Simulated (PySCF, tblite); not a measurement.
**C3H9ClGe2Si: geometry, infrared bands and NMR shifts**

Wanted: the infrared bands and NMR shifts of C3H9ClGe2Si (`Cl[C]1=C[SiH2][GeH2][CH2][GeH2]1`), by calculation.

Computed with tblite 0.8.0 and PySCF 2.14.0, with density-fitted response routines of our own, on a single molecule in the gas phase. Atoms are numbered from 0 throughout.

## 1. Starting geometry

16 atoms, charge 0, multiplicity 1; geometry from: force field or distance geometry start.

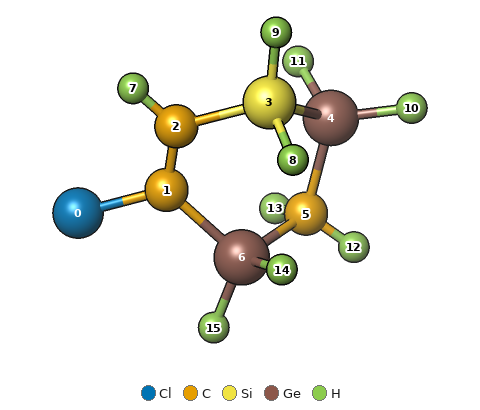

The starting geometry (chlorine blue, carbon amber, silicon yellow, germanium brown, hydrogen green), atoms numbered.

## 2. Relaxing the molecule with GFN2-xTB

The job: settings as JSON, then the geometry in Å.

```
{"job": {"kind": "relax", "xc": "GFN2-xTB", "basis": "xTB"}, "charge": 0, "multiplicity": 1}
Cl     0.681900     1.960900     2.757600
C      0.652300     0.800400     1.415300
C      1.592400     0.926300     0.483400
Si     1.553100    -0.297100    -0.923500
Ge    -0.617500    -0.057300    -1.741900
C     -1.767100    -0.259200    -0.181100
Ge    -0.673700    -0.585600     1.399800
H      2.339400     1.719800     0.502900
H      1.633800    -1.633500    -0.277500
H      2.566700    -0.073300    -1.908700
H     -0.924200    -1.089400    -2.843500
H     -0.691700     1.420900    -2.268600
H     -2.496600    -1.078200    -0.317700
H     -2.262000     0.708900    -0.008300
H      0.015700    -1.954900     1.265000
H     -1.610000    -0.499700     2.635300
```

Started as:

```bash
$ OMP_NUM_THREADS=1 python probes_run.py task.json out
```

The driver reads the jobs from task.json and runs them one after another.

Standard output:

```text
step      E/eV     max force
  0    -573.64577    1.481
  1    -573.74579    0.695
  2    -573.81086    0.491
  3    -573.84140    0.613
  4    -573.89612    0.628
  5    -573.93705    0.532
  6    -573.96186    0.378
  7    -573.97958    0.349
  8    -573.99564    0.359
  9    -574.00698    0.308
 10    -574.01376    0.219
 11    -574.01812    0.151
 12    -574.02187    0.151
 13    -574.02595    0.181
 14    -574.03080    0.213
 15    -574.03546    0.148
 16    -574.03879    0.147
 17    -574.04104    0.125
 18    -574.04317    0.112
 19    -574.04560    0.114
 20    -574.04806    0.112
 21    -574.05045    0.136
 22    -574.05297    0.129
 23    -574.05572    0.161
 24    -574.05823    0.129
 25    -574.06020    0.106
 26    -574.06205    0.120
 27    -574.06439    0.159
 28    -574.06721    0.174
 29    -574.06955    0.129
 30    -574.07092    0.096
 31    -574.07201    0.097
 32    -574.07367    0.164
 33    -574.07628    0.198
 34    -574.07929    0.158
 35    -574.08137    0.103
 36    -574.08249    0.081
 37    -574.08335    0.097
 38    -574.08434    0.096
 39    -574.08534    0.087
 40    -574.08615    0.087
 41    -574.08685    0.086
 42    -574.08761    0.088
 43    -574.08843    0.092
 44    -574.08917    0.080
 45    -574.08977    0.048
 46    -574.09032    0.060
 47    -574.09095    0.058
 48    -574.09170    0.081
 49    -574.09256    0.085
 50    -574.09345    0.079
 51    -574.09433    0.078
 52    -574.09507    0.057
 53    -574.09554    0.044
 54    -574.09582    0.035
 55    -574.09604    0.038
 56    -574.09628    0.056
 57    -574.09661    0.055
 58    -574.09712    0.073
 59    -574.09760    0.064
 60    -574.09790    0.039
 61    -574.09811    0.036
 62    -574.09830    0.037
 63    -574.09852    0.047
 64    -574.09880    0.043
 65    -574.09909    0.046
 66    -574.09934    0.042
 67    -574.09955    0.056
 68    -574.09976    0.054
 69    -574.09999    0.033
 70    -574.10022    0.041
 71    -574.10044    0.042
 72    -574.10068    0.069
 73    -574.10098    0.074
 74    -574.10142    0.058
 75    -574.10189    0.066
 76    -574.10234    0.053
 77    -574.10276    0.056
 78    -574.10315    0.049
 79    -574.10360    0.053
 80    -574.10428    0.075
 81    -574.10539    0.107
 82    -574.10697    0.151
 83    -574.10851    0.142
 84    -574.10905    0.120
 85    -574.11069    0.078
 86    -574.11148    0.067
 87    -574.11333    0.097
 88    -574.11539    0.148
 89    -574.11751    0.167
 90    -574.11940    0.104
 91    -574.12073    0.086
 92    -574.12185    0.085
 93    -574.12289    0.081
 94    -574.12541    0.105
 95    -574.12693    0.101
 96    -574.12848    0.100
 97    -574.13020    0.105
 98    -574.13157    0.099
 99    -574.13273    0.075
100    -574.13369    0.069
101    -574.13424    0.047
102    -574.13449    0.042
103    -574.13470    0.039
104    -574.13497    0.038
105    -574.13535    0.054
106    -574.13578    0.061
107    -574.13629    0.058
108    -574.13687    0.052
109    -574.13748    0.059
110    -574.13800    0.049
111    -574.13832    0.041
112    -574.13849    0.038
113    -574.13871    0.044
114    -574.13908    0.042
115    -574.13963    0.046
116    -574.14006    0.048
117    -574.14033    0.034
118    -574.14049    0.029
119    -574.14063    0.030
120    -574.14079    0.047
121    -574.14103    0.059
122    -574.14142    0.059
123    -574.14201    0.052
124    -574.14258    0.074
125    -574.14303    0.044
126    -574.14323    0.086
127    -574.14371    0.047
128    -574.14415    0.040
129    -574.14486    0.075
130    -574.14549    0.080
131    -574.14608    0.063
132    -574.14677    0.091
133    -574.14376    0.184
134    -574.14751    0.052
135    -574.14790    0.043
136    -574.14889    0.055
137    -574.14922    0.044
138    -574.14955    0.040
139    -574.14976    0.043
140    -574.15006    0.042
141    -574.15036    0.041
142    -574.15059    0.045
143    -574.15083    0.047
144    -574.15112    0.031
145    -574.15132    0.029
146    -574.15148    0.027
147    -574.15156    0.019
148    -574.15163    0.014
149    -574.15167    0.012
150    -574.15173    0.014
151    -574.15176    0.013
152    -574.15179    0.011
153    -574.15182    0.010
154    -574.15184    0.010
```

Along the way: (not every step is listed)

```
step  energy from step 0 (eV)  largest force (eV/Å)
   0                   0.0000                1.4808
   1                  -0.1000                0.6945
   2                  -0.1651                0.4913
   3                  -0.1956                0.6126
   4                  -0.2504                0.6279
   5                  -0.2913                0.5316
   6                  -0.3161                0.3781
   7                  -0.3338                0.3489
   8                  -0.3499                0.3594
  22                  -0.4072                0.1286
  36                  -0.4367                0.0811
  50                  -0.4477                0.0787
  64                  -0.4530                0.0430
  78                  -0.4574                0.0487
  92                  -0.4761                0.0851
 106                  -0.4900                0.0614
 120                  -0.4950                0.0469
 134                  -0.5017                0.0515
 148                  -0.5059                0.0142
 149                  -0.5059                0.0121
 150                  -0.5060                0.0142
 151                  -0.5060                0.0128
 152                  -0.5060                0.0112
 153                  -0.5061                0.0099
 154                  -0.5061                0.0097
```

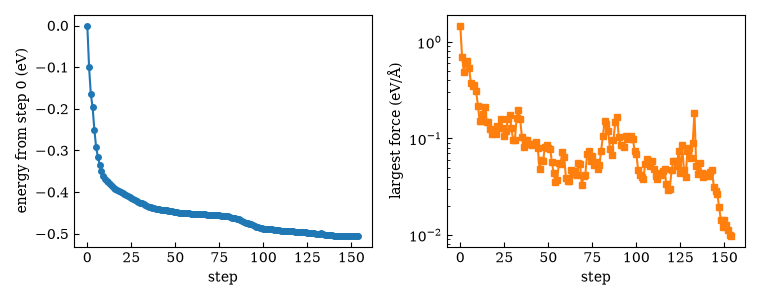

Energy and force, step by step.

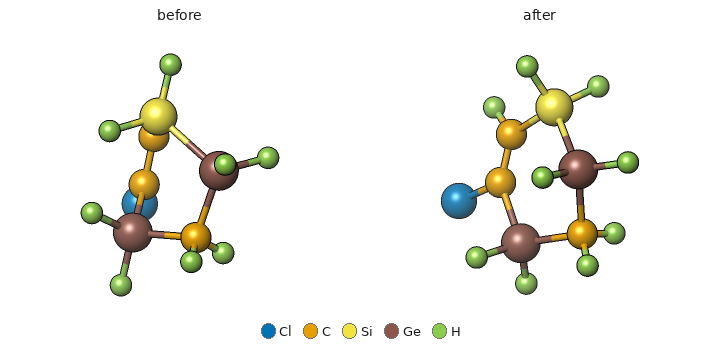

Before and after, at one scale.

Distances of close pairs at the start and the end, largest changes first:

```
   bond  before (Å)  after (Å)  change (Å)
Ge4–H11       1.571      1.518      -0.053
Ge6–H15       1.553      1.507      -0.046
 C1–Ge6       1.918      1.960      +0.042
 Si3–H9       1.431      1.469      +0.038
 Cl0–C1       1.775      1.739      -0.036
Ge6–H14       1.539      1.505      -0.034
 Ge4–C5       1.949      1.979      +0.030
Ge4–H10       1.540      1.511      -0.030
```

The next job starts from the end point, and lists it.

## 3. Harmonic vibrations with GFN2-xTB

The job: settings as JSON, then the geometry in Å.

```
{"job": {"kind": "ir", "xc": "GFN2-xTB", "basis": "xTB"}, "charge": 0, "multiplicity": 1}
Cl     1.209418     0.498786     3.262707
C      0.840975     0.319328     1.573126
C      1.786175     0.517045     0.664810
Si     1.586289     0.334431    -1.198756
Ge    -0.508200    -0.583229    -1.698245
C     -1.804197     0.042198    -0.340409
Ge    -1.036126    -0.231866     1.451879
H      2.776480     0.804991     1.002546
H      2.679310    -0.520517    -1.675217
H      1.727961     1.667288    -1.801110
H     -0.568685    -2.092792    -1.682319
H     -1.103225    -0.253734    -3.054896
H     -2.763444    -0.465971    -0.417334
H     -1.990772     1.107038    -0.483100
H     -1.066981    -1.677254     1.871198
H     -1.772576     0.543204     2.513709
```

Standard output:

```text
mode    cm-1     km/mol
  1      23.0      0.46
  2      87.3      0.46
  3     131.1      0.92
  4     143.3      0.05
  5     150.7      0.53
  6     188.4      1.17
  7     288.3      1.15
  8     304.3     34.68
  9     343.4     11.43
 10     362.3      3.87
 11     414.4     26.05
 12     428.7     20.18
 13     453.2     29.27
 14     515.0      6.89
 15     558.8     62.69
 16     583.7    125.35
 17     593.2     27.55
 18     623.9     65.13
 19     660.8    153.21
 20     675.3    206.51
 21     698.5    205.23
 22     734.1    393.48
 23     763.4    154.83
 24     778.5    127.03
 25     805.6    136.82
 26     826.3     41.05
 27     844.1    219.10
 28     871.8    143.47
 29     970.9      1.13
 30    1065.7     36.64
 31    1221.2     22.83
 32    1421.3      0.22
 33    1612.6    111.03
 34    1858.8    503.28
 35    1934.0    245.74
 36    1940.4    462.17
 37    1993.3    474.93
 38    2195.9    315.35
 39    2214.8    296.22
 40    2952.4     30.19
 41    2976.1     22.32
 42    3002.2     24.97
```

The strongest bands and the atoms that carry them (share of the mass-weighted mode):

| cm⁻¹ | km/mol | atoms |
| --- | --- | --- |
| 734 | 393.5 | H10 19 %, H14 19 %, C5 16 %, H12 11 % |
| 844 | 219.1 | H15 43 %, H14 42 % |
| 1859 | 503.3 | H11 78 %, H10 21 % |
| 1934 | 245.7 | H15 56 %, H14 40 % |
| 1940 | 462.2 | H10 74 %, H11 20 % |
| 1993 | 474.9 | H14 59 %, H15 38 % |
| 2196 | 315.4 | H9 97 % |
| 2215 | 296.2 | H8 97 % |

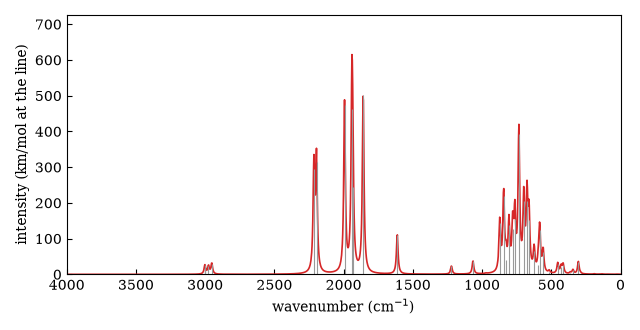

The infrared spectrum from these modes, unscaled. Lines are broadened to a width of 14 cm⁻¹ (Lorentzian).

## 4. NMR shieldings: PBE0/pcSseg-1

Same as in step 3 but for these lines:

```diff
@@ -1,2 +1,2 @@
-{"job": {"kind": "ir", "xc": "GFN2-xTB", "basis": "xTB"}, "charge": 0, "multiplicity": 1}
+{"job": {"kind": "nmr", "xc": "PBE0", "basis": "pcSseg-1"}, "charge": 0, "multiplicity": 1}
 Cl     1.209418     0.498786     3.262707
```

Method: GIAO PBE0/pcSseg-1 NMR shielding, non-relativistic, gas phase.

Standard output:

```text
coarse grid: 65352 points
cycle   1  E = -5021.8797954984  dE = -6.701e-01  |g| = 1.234e+00  |ddm| = 4.063e+00
cycle   2  E = -5021.8092755736  dE =  7.052e-02  |g| = 1.283e+00  |ddm| = 1.252e+00
cycle   3  E = -5021.9816671660  dE = -1.724e-01  |g| = 2.029e-01  |ddm| = 8.937e-01
cycle   4  E = -5021.9894750573  dE = -7.808e-03  |g| = 1.048e-01  |ddm| = 2.635e-01
cycle   5  E = -5021.9920062620  dE = -2.531e-03  |g| = 1.445e-02  |ddm| = 9.084e-02
cycle   6  E = -5021.9920569642  dE = -5.070e-05  |g| = 4.759e-03  |ddm| = 1.760e-02
cycle   7  E = -5021.9920623062  dE = -5.342e-06  |g| = 1.129e-03  |ddm| = 5.768e-03
final grid: 131720 points
cycle   8  E = -5021.9920632543  dE =  6.306e-08  |g| = 1.357e-03  |ddm| = 3.944e-03
cycle   9  E = -5021.9920628076  dE =  4.467e-07  |g| = 1.944e-03  |ddm| = 3.877e-03
cycle  10  E = -5021.9920637168  dE = -9.092e-07  |g| = 2.553e-04  |ddm| = 2.138e-03
cycle  11  E = -5021.9920637322  dE = -1.534e-08  |g| = 5.778e-05  |ddm| = 2.474e-04
cycle  12  E = -5021.9920637329  dE = -7.640e-10  |g| = 9.508e-06  |ddm| = 6.413e-05
converged SCF energy = -5021.9920637329

GIAO shielding tensors (ppm)
atom      isotropic    diamagn.    paramagn.     s11        s22        s33       span
  0 Cl     580.803    1145.448    -564.645    332.883    498.812    910.714    577.831
  1 C       25.862     256.367    -230.504    -86.654     43.424    120.818    207.472
  2 C       47.730     256.774    -209.044    -58.308     46.268    155.232    213.541
  3 Si     434.312     880.167    -445.855    412.783    425.887    464.265     51.482
  4 Ge    1604.412    2757.619   -1153.207   1528.411   1590.946   1693.878    165.467
  5 C      196.708     255.172     -58.464    187.315    197.612    205.197     17.882
  6 Ge    1472.064    2753.497   -1281.432   1365.293   1456.713   1594.188    228.895
  7 H       24.559      29.159      -4.600     21.756     23.844     28.075      6.319
  8 H       27.408      27.830      -0.423     23.528     24.934     33.761     10.233
  9 H       27.209      27.913      -0.704     23.483     24.812     33.332      9.849
 10 H       27.891      30.128      -2.238     21.252     22.876     39.544     18.292
 11 H       27.650      29.143      -1.494     20.644     21.929     40.375     19.731
 12 H       31.442      30.236       1.206     24.754     28.171     41.401     16.647
 13 H       31.313      31.509      -0.197     25.681     28.725     39.532     13.852
 14 H       27.393      28.835      -1.442     21.263     22.666     38.251     16.988
 15 H       27.216      28.495      -1.279     19.669     23.200     38.778     19.109
```

It took 77 s on 1 thread of Arm Neoverse V1, shared host; peak memory 1.1 GiB.

The references, computed at this level on geometries of the same kind, shield at (ppm): 1H TMS 31.72, 13C TMS 186.9, 29Si TMS 349.2, 73Ge GeMe4 1331, 35Cl HCl 950. Their shielding less the atom's gives the shift. The references are single molecules in the gas phase. Atoms listed in one row are averaged.

```
   atoms                                                    environment  σ (ppm)  δ (ppm)
      C1                                fully substituted alkene carbon     25.9    161.1
      C2                                                      alkene CH     47.7    139.2
      C5                                         sp3 CH2 bonded to 2 Ge    196.7     -9.8
      H7                                       hydrogen on an alkene CH    24.56     7.16
H14, H15    hydrogen on a germanium bonded to 2 C, in a 6-membered ring    27.30     4.41
  H8, H9    hydrogen on a silicon bonded to C, Ge, in a 6-membered ring    27.31     4.41
H10, H11  hydrogen on a germanium bonded to C, Si, in a 6-membered ring    27.77     3.95
H12, H13                          hydrogen on an sp3 CH2 bonded to 2 Ge    31.38     0.34
     Cl0                                           chlorine bonded to C      581      369
     Si3             silicon bonded to C, Ge, 2 H, in a 6-membered ring    434.3    -85.2
     Ge6             germanium bonded to 2 C, 2 H, in a 6-membered ring     1472     -141
     Ge4           germanium bonded to C, Si, 2 H, in a 6-membered ring     1604     -273
```

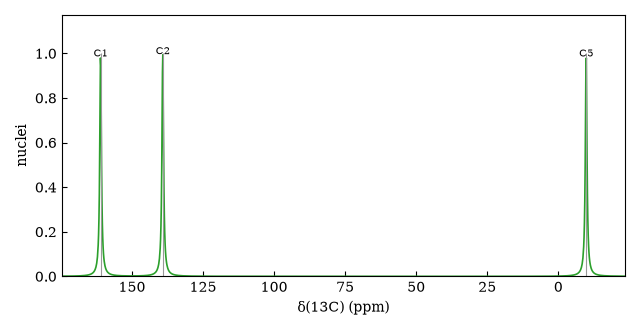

13C lines at the computed shifts, without couplings. Lines are broadened to a width of 0.68 ppm (Lorentzian).

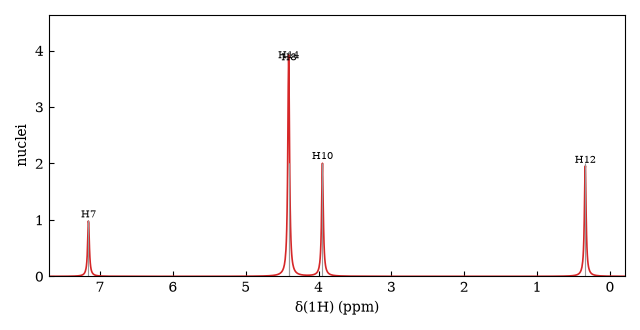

1H lines at the computed shifts, without couplings. Lines are broadened to a width of 0.03 ppm (Lorentzian).

The run also stored atomic charges by several schemes (e):

```csv
atoms,Mulliken,IAO,Hirshfeld,ESP fit
Cl0,-0.08,-0.04,-0.03,-0.08
C1,-0.46,-0.22,-0.06,-0.16
C2,-0.31,-0.42,-0.16,-0.19
Si3,0.62,0.48,0.25,0.27
Ge4,-0.05,0.34,0.23,0.19
C5,-0.73,-0.74,-0.23,-0.39
Ge6,0.60,0.63,0.31,0.42
```

IAO charges:

Cl0 -0.04; C1 -0.22; C2 -0.42; Si3 0.48; Ge4 0.34; C5 -0.74; Ge6 0.63; H7 0.17; H8 -0.10; H9 -0.10; H10 -0.08; H11 -0.07; H12 0.17; H13 0.16; H14 -0.09; H15 -0.08

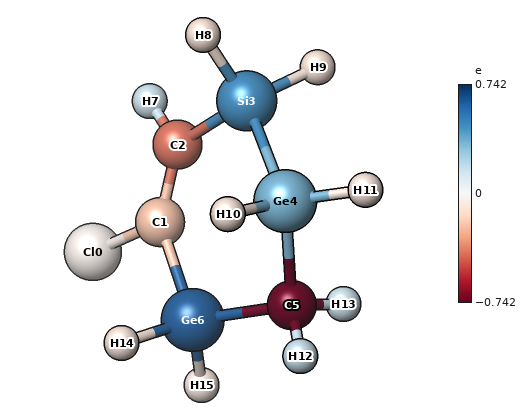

IAO charges, as colours on the atoms.

Mayer bond orders: Cl0–C1 1.03, C1–C2 1.88, C2–Si3 0.88, Si3–Ge4 0.89, Ge4–C5 0.92, C5–Ge6 0.94, Ge6–C1 0.71.

Ring of atoms C1, C2, Si3, Ge4, C5, Ge6: NICS(0) -1.3, NICS(1) -1.5, NICS(1)zz 5.9 ppm (means of both faces).

The fields below are evaluated on a grid from the run's orbitals.

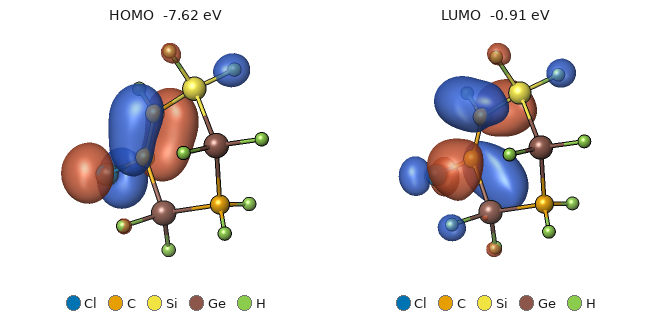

Frontier orbitals at PBE0/pcSseg-1; each surface holds 70 % of the orbital's density, blue and red mark the sign.

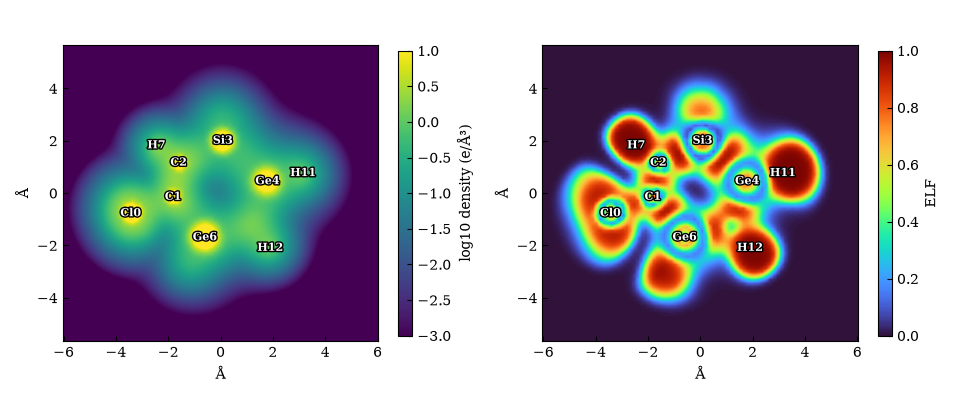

Density (left) and ELF (right) in a plane through or near 9 of the atoms.

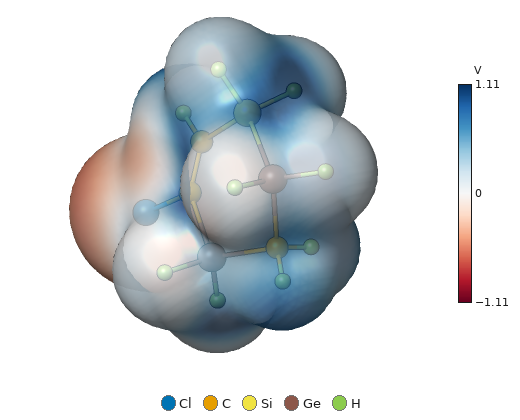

Electrostatic potential on the surface of density 0.002 e/bohr³; red is low, blue high. It runs from -0.54 V near Cl0 to 1.11 V near H8.

## 5. Outcome

```
                                                              quantity                             value
                             strongest single infrared mode (GFN2-xTB)             1859 cm⁻¹, 503 km/mol
                                          zero-point energy (GFN2-xTB)                     58.9 kcal/mol
                                13C shifts against TMS (PBE0/pcSseg-1)            161.1, 139.2, -9.8 ppm
1H shifts against TMS (PBE0/pcSseg-1, means over atoms taken as alike)  7.16, 4.41, 4.41, 3.95, 0.34 ppm
                               35Cl shifts against HCl (PBE0/pcSseg-1)                           369 ppm
                               29Si shifts against TMS (PBE0/pcSseg-1)                         -85.2 ppm
                             73Ge shifts against GeMe4 (PBE0/pcSseg-1)                    -141, -273 ppm
                                 surface potential, least and greatest                -0.54 V and 1.11 V
```

Over 154 steps the energy fell by 0.506 eV; of the close pairs, Ge4–H11 changed most, 1.571 to 1.518 Å. All 42 modes are real, so the xTB geometry is a minimum. The strongest single mode, at 1859 cm⁻¹, moves mainly H11. Unscaled tight-binding wavenumbers are off by several per cent, some by more. Its intensities can rank the bands wrongly. The most deshielded hydrogen is H7 (hydrogen on an alkene CH), at 7.16 ppm: olefinic region. At PBE0/pcSseg-1: Shielding is most anisotropic at Cl0 (span 578 ppm, paramagnetic term -565 ppm). At PBE0/pcSseg-1, counted by nearest atom on the grid, the HOMO lies on C2 32 %; Cl0 31 %, the LUMO on C1, C2 about 32 % each; H7 7 %. Spin-orbit coupling is left out, which matters for shieldings and couplings at and beside the heavy atoms.
